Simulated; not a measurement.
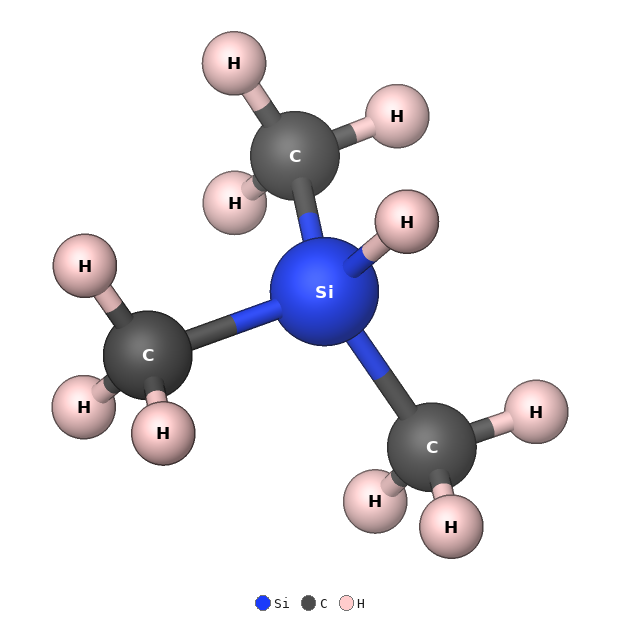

Computed geometry: PBE0-D4/def2-TZVP optimisation. Method: RKS BLYP-D4/def2-TZVPP.

Computed properties:

The species is C3H10Si.
- dispersion correction: −54.5 kJ/mol

Timing: the BLYP-D4/def2-TZVPP run behind this (14 atoms in its input) took 1.3 s of wall time on 8 threads of Arm Neoverse V1. The host was shared with other jobs. The program was a development build.
